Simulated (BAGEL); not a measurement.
# S2O (SMILES O=S=S) at RI-MP2/cc-pVQZ (density fitting with cc-pvqz-jkfit)

Aim: the energy difference between two shapes of S2O at RI-MP2/cc-pVQZ (density fitting with cc-pvqz-jkfit), from 2 runs. 

The calculation is run with BAGEL 1.2.2.

2 further runs of the same task are left out: 2 set aside as unsound or not needed.

### 1 The structure to begin with

S2O: 3 atoms, total charge 0, spin state singlet. As SMILES, `O=S=S`. The coordinates come from a GFN2-xTB relaxation.

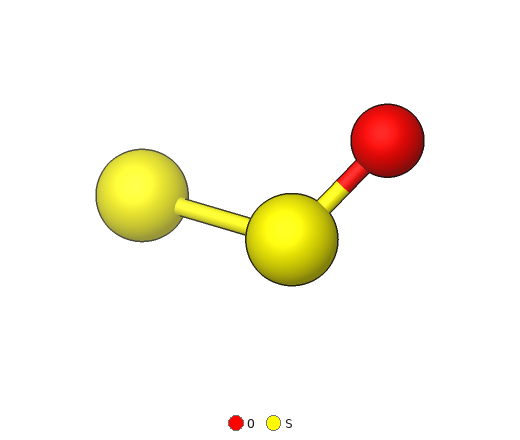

The structure, seen from a chosen angle (oxygen red, sulfur yellow).

### 2 Energy and forces at RI-MP2/cc-pVQZ (density fitting with cc-pvqz-jkfit)

Input file job.json:

```json
{ "bagel": [

{
  "title": "molecule",
  "basis": "cc-pvqz.json",
  "df_basis": "cc-pvqz-jkfit",
  "angstrom": true,
  "geometry": [
    { "atom": "O", "xyz": [    0.431370,    1.195520,    0.483120 ] },
    { "atom": "S", "xyz": [    0.559470,   -0.210460,    0.159300 ] },
    { "atom": "S", "xyz": [   -0.990830,   -0.985060,   -0.642420 ] }
  ]
},
{
  "title": "force",
  "method": [
    { "title": "mp2", "ncore": 11 }
  ]
}

]}
```

The basis set cc-pVQZ is read from a file made from the Basis Set Exchange's data (not shown).

Command:

```sh
$ BAGEL_NUM_THREADS=1 BAGEL job.json > job.out
```

The program printed:

```text
* using 1 threads per process

  ===============================================================
  ===============================================================

  *** Geometry ***

  { "atom" : "O", "xyz" : [      0.815171,      2.259205,      0.912964 ] },
  { "atom" : "S", "xyz" : [      1.057245,     -0.397712,      0.301033 ] },
  { "atom" : "S", "xyz" : [     -1.872397,     -1.861494,     -1.213998 ] },

  Number of auxiliary basis functions:      402

  Since a DF basis is specified, we compute 2- and 3-index integrals:
    o Being stored without compression. Storage requirement is 0.096 GB

  Number of basis functions:      173
  Number of electrons      :       40

    * METHOD: MOLECULE                             0.34

  The gradients will be computed analytically.

  *** RHF ***

  === Nuclear Repulsion ===
   141.5896580253

      * DIIS with orbital gradients will be used.

  === RHF iteration (cc-pvqz.json) ===
      0       -869.75297592          0.01693665           0.13
      1       -869.73718416          0.01965721           0.13
      2       -869.94731471          0.00153758           0.12
      3       -869.94956643          0.00095696           0.12
      4       -869.95045925          0.00024463           0.12
      5       -869.95056409          0.00009679           0.12
      6       -869.95058619          0.00004786           0.12
      7       -869.95059374          0.00002231           0.12
      8       -869.95059512          0.00001716           0.12
      9       -869.95059564          0.00000849           0.12
     10       -869.95059591          0.00000383           0.13
     11       -869.95059593          0.00000186           0.11
     12       -869.95059593          0.00000047           0.12
     13       -869.95059593          0.00000021           0.12
     14       -869.95059593          0.00000011           0.12
     15       -869.95059593          0.00000007           0.12
     16       -869.95059593          0.00000002           0.12
     17       -869.95059593          0.00000001           0.12
     18       -869.95059593          0.00000001           0.12
    * SCF iteration converged.

    * Permanent dipole moment:
           (   -0.311990,     0.638556,     0.049465) a.u.

  === DF-MP2 calculation ===

    * freezing 11 orbitals

      MP2 correlation energy:   -0.6453762813

    * Permanent dipole moment: MP2 unrelaxed
           (   -0.284765,     0.578854,     0.044093) a.u.

  === Z-vector iteration ===

      0     0.00036597763956           0.06
      1     0.00015361680588           0.06
      2     0.00005541763290           0.06
      3     0.00002389015382           0.06
      4     0.00001007735307           0.06
      5     0.00000324003570           0.06
      6     0.00000111666249           0.06
      7     0.00000061271366           0.06
      8     0.00000024998204           0.06
      9     0.00000008080124           0.06
     10     0.00000002477473           0.06
     11     0.00000000642854           0.06

    * Permanent dipole moment: MP2 relaxed
           (   -0.209358,     0.474999,     0.045533) a.u.

  * Nuclear energy gradient

    o Atom   0
        x         -0.0043805795
        y         -0.0293090138
        z         -0.0094618259
    o Atom   1
        x          0.0119140248
        y          0.0266785255
        z          0.0116608487
    o Atom   2
        x         -0.0075334454
        y          0.0026304883
        z         -0.0021990228

    * METHOD: FORCE                                6.72

  ===============================================================
```

Run time: 7.5 s. Hardware: 1 thread of Intel Xeon Platinum 8488C (Sapphire Rapids), shared host; peak memory 0.43 GiB.

### 3 The distorted shape at the same level

Input file input.json:

```json
{ "bagel": [

{
  "title": "molecule",
  "basis": "cc-pvqz.json",
  "df_basis": "cc-pvqz-jkfit",
  "angstrom": true,
  "geometry": [
    { "atom": "O", "xyz": [    0.506933,    1.162113,    0.544613 ] },
    { "atom": "S", "xyz": [    0.606569,   -0.261647,    0.069859 ] },
    { "atom": "S", "xyz": [   -0.853621,   -0.996056,   -0.691980 ] }
  ]
},
{
  "title": "force",
  "method": [
    { "title": "mp2", "ncore": 11 }
  ]
}

]}
```

The basis set cc-pVQZ is read from a file made from the Basis Set Exchange's data (not shown).

Command:

```sh
$ BAGEL_NUM_THREADS=1 BAGEL input.json > input.out
```

The program printed:

```text
* using 1 threads per process

  ===============================================================
  ===============================================================

  *** Geometry ***

  { "atom" : "O", "xyz" : [      0.957965,      2.196075,      1.029169 ] },
  { "atom" : "S", "xyz" : [      1.146249,     -0.494441,      0.132014 ] },
  { "atom" : "S", "xyz" : [     -1.613110,     -1.882273,     -1.307653 ] },

  Number of auxiliary basis functions:      402

  Since a DF basis is specified, we compute 2- and 3-index integrals:
    o Being stored without compression. Storage requirement is 0.096 GB

  Number of basis functions:      173
  Number of electrons      :       40

    * METHOD: MOLECULE                             0.34

  The gradients will be computed analytically.

  *** RHF ***

  === Nuclear Repulsion ===
   144.0464437892

      * DIIS with orbital gradients will be used.

  === RHF iteration (cc-pvqz.json) ===
      0       -869.72190534          0.01756596           0.12
      1       -869.64475511          0.02306548           0.12
      2       -869.94032853          0.00157738           0.12
      3       -869.94299610          0.00082358           0.12
      4       -869.94364262          0.00026149           0.12
      5       -869.94374165          0.00008534           0.12
      6       -869.94375555          0.00003494           0.12
      7       -869.94375826          0.00001285           0.12
      8       -869.94375843          0.00000923           0.12
      9       -869.94375849          0.00000211           0.12
     10       -869.94375849          0.00000125           0.11
     11       -869.94375849          0.00000067           0.11
     12       -869.94375849          0.00000027           0.11
     13       -869.94375849          0.00000014           0.12
     14       -869.94375849          0.00000008           0.12
     15       -869.94375849          0.00000005           0.12
     16       -869.94375849          0.00000002           0.11
     17       -869.94375849          0.00000001           0.12
     18       -869.94375849          0.00000000           0.12
    * SCF iteration converged.

    * Permanent dipole moment:
           (   -0.067162,     0.876824,     0.290394) a.u.

  === DF-MP2 calculation ===

    * freezing 11 orbitals

      MP2 correlation energy:   -0.6473538743

    * Permanent dipole moment: MP2 unrelaxed
           (   -0.056479,     0.800953,     0.266932) a.u.

  === Z-vector iteration ===

      0     0.00038305151962           0.06
      1     0.00016969367529           0.06
      2     0.00006944773087           0.06
      3     0.00003249375002           0.06
      4     0.00001790700496           0.06
      5     0.00000752500028           0.06
      6     0.00000337733708           0.06
      7     0.00000100062400           0.06
      8     0.00000026789287           0.06
      9     0.00000007696201           0.06
     10     0.00000002443973           0.06
     11     0.00000000676859           0.06

    * Permanent dipole moment: MP2 relaxed
           (   -0.057072,     0.611011,     0.198847) a.u.

  * Nuclear energy gradient

    o Atom   0
        x         -0.0027514332
        y          0.0263278853
        z          0.0084681908
    o Atom   1
        x         -0.0508379254
        y         -0.0541671389
        z         -0.0367446144
    o Atom   2
        x          0.0535893586
        y          0.0278392536
        z          0.0282764236

    * METHOD: FORCE                                6.64

  ===============================================================
```

Wall time 7.5 s (1 thread of Intel Xeon Platinum 8488C (Sapphire Rapids), shared host); peak memory 0.43 GiB.

### 4 Outcome

Level: RI-MP2/cc-pVQZ (density fitting with cc-pvqz-jkfit), 11 core orbitals frozen.

```
                                                                quantity          value
                                               first shape: total energy  -870.59597 Eh
    first shape: dipole moment (of the density that the program reports)         1.32 D
               first shape: correlation energy (11 core orbitals frozen)     -645.4 mEh
                                   first shape: largest force on an atom     1.618 eV/Å
                                           distorted shape: total energy  -870.59111 Eh
distorted shape: dipole moment (of the density that the program reports)         1.64 D
           distorted shape: correlation energy (11 core orbitals frozen)     -647.4 mEh
                               distorted shape: largest force on an atom     4.262 eV/Å
                                  energy change with the atoms displaced       0.132 eV
```

In words: With the atoms displaced the energy rises by 0.13 eV (12.8 kJ/mol). The first shape isn't relaxed at this level, so the change isn't measured from a minimum. The largest force (first shape) is 1.62 eV/Å: the shape isn't a stationary point for this species at this level.
